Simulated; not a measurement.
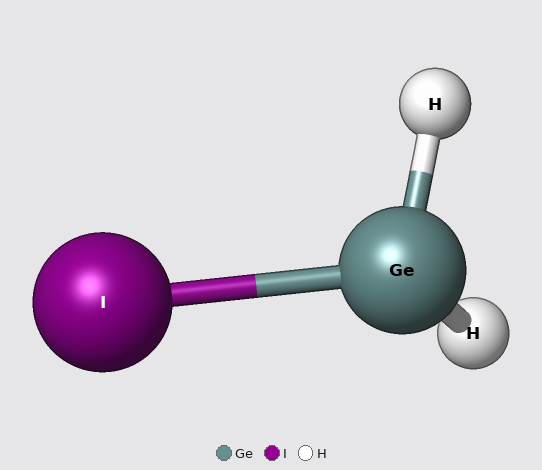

Charge 0, doublet. Geometry: moved along internal coordinates away from the minimum. Method: UHF-CCSD(T), frozen core/def2-TZVPP, core potentials on I.

What does the calculation give?

The species is GeH2I (`[GeH2][I]`).
- ⟨S²⟩ of the determinant: 0.758
- T1 diagnostic: 0.012

The CCSD(T)/def2-TZVPP run behind this (4 atoms in its input) took 26 s (wall time) on 4 threads (processor not recorded). The program was a development build.
